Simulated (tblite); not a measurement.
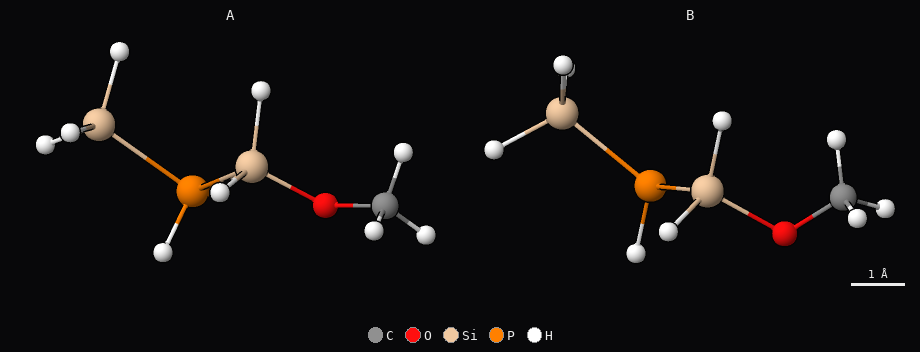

Two geometries of CH9OPSi2, drawn at one scale. One is the start of a relaxation, the other its converged end. The picture is a ball-and-stick view, seen from a free direction.

All numbers below come from GFN2-xTB geometry optimisation, gas phase in tblite 0.8.0. 

Which one is relaxed?

Answer. Structure A is the relaxed one. Over 192 geometry steps the energy falls by 0.909 eV. The largest move after the best rigid fit is that of an H atom, 1.46 Å. By element the largest moves are H 1.46 Å, O 0.63 Å, Si 0.61 Å, P 0.34 Å, C 0.17 Å. Among the contacts that change: O–Si 1.716 → 1.614 Å, H–P 1.441 → 1.380 Å, P–Si 2.178 → 2.222 Å, C–H 1.113 → 1.090 Å. Bond angles that change, for instance: Si–P–H 114.9° → 95.5°, Si–P–H 113.6° → 95.9°, Si–P–Si 114.3° → 98.1°. Among other motions, groups turn about O–Si by about 50°, C–O by about 30°.

Cost: the GFN2-xTB geometry optimisation behind this (14 atoms in its input) took 2.1 s of wall time on one thread of Arm Neoverse N1, with a peak memory of 0.18 GiB. The host was shared, so the time is rough.
